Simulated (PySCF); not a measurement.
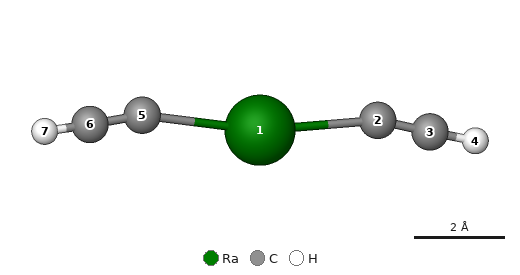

Starting structure of C₄H₂Ra. The picture is a ball-and-stick view, seen at a tilt.

The start is a saddle point found before, displaced along its imaginary mode.

All numbers below come from PySCF 2.14.0, RKS TPSS, Ra CRENBL with ECP78, C def2-SVP, H def2-SVP; non-relativistic Hamiltonian with scalar-relativistic core potentials; density fitting.

The input:
```
mol = gto.M(atom='''
Ra    -0.02638     0.00553     0.00000
C      0.24467    -0.05133     2.80502
C      0.01694    -0.00355     4.04990
H     -0.15634     0.03280     5.12960
C      0.24467    -0.05133    -2.80502
C      0.01694    -0.00355    -4.04990
H     -0.15634     0.03280    -5.12960''',
    basis={'Ra': 'CRENBL', 'C': 'def2-SVP', 'H': 'def2-SVP'},
    ecp={'Ra': 'CRENBL'},
    charge=0, spin=0)
mf = dft.RKS(mol, xc='TPSS')
mf.grids.atom_grid = (50, 194)  # f atoms: at least (60, 302), unpruned
mf = mf.density_fit()  # Ra AutoAux, C def2-universal-JKFIT, H def2-universal-JKFIT
mf.conv_tol = 1e-08; mf.max_cycle = 55
mf.kernel(dm0)
# quasi-Newton relaxation in Cartesian coordinates to a largest gradient under 0.00045 Eh/bohr, steps kept in the point group
```

Launched with:
```bash
OMP_NUM_THREADS=2 python run.py
```

What does the optimiser find from here?

Ra1 moves most after the best rigid fit: 1.74 Å. By element the largest moves are Ra 1.74 Å, H 0.97 Å, C 0.70 Å. Near-neighbour distances that change, for instance: Ra1–C2 2.819 → 2.712 Å, C2–C3 1.266 → 1.243 Å, C3–H4 1.094 → 1.080 Å. Among the angles between lasting bonds that change: C2–Ra1–C5 168.7° → 116.3°, Ra1–C5–C6 163.8° → 174.8°. The energy falls by 8.17 kcal/mol in 31 geometry steps. The largest force component goes from 1.6 to 0.012 eV/Å.

Step by step:

```tsv
step	E − E(0), kcal/mol	largest force component, eV/Å
0	0.00	1.5532
1	-0.76	1.5019
2	-1.44	0.1845
3	-1.85	0.3786
4	-3.34	1.1570
5	-4.64	1.5780
6	-5.80	1.0093
7	-6.76	0.0897
8	-7.01	0.2352
9	-7.13	0.1843
10	-7.24	0.4644
11	-7.28	0.2582
12	-7.31	0.2756
13	-7.44	0.7520
14	-7.55	0.1102
16	-7.64	0.7619
17	-7.78	0.1044
18	-7.83	0.0805
19	-7.89	0.1536
20	-7.94	0.2470
21	-8.01	0.2174
22	-8.06	0.0735
23	-8.08	0.1205
24	-8.10	0.1569
25	-8.12	0.1187
27	-8.15	0.0501
28	-8.16	0.0422
29	-8.16	0.0537
30	-8.17	0.0320
31	-8.17	0.0121
```

The structure at the end:

```xyz
7

Ra    1.6770   -0.3519    0.0000
C     0.2773   -0.0582    2.3037
C    -0.2681    0.0562    3.4143
H    -0.7556    0.1585    4.3721
C     0.2773   -0.0582   -2.3037
C    -0.2681    0.0562   -3.4143
H    -0.7556    0.1585   -4.3721
```

After the run, drawn alike:

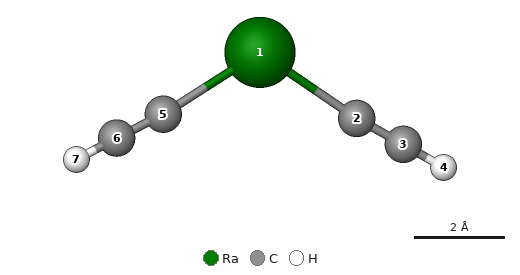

Timing: the PySCF run behind this (7 atoms in its input) took 2.3 min on 2 threads of Arm Neoverse V1. The host was shared with other jobs.
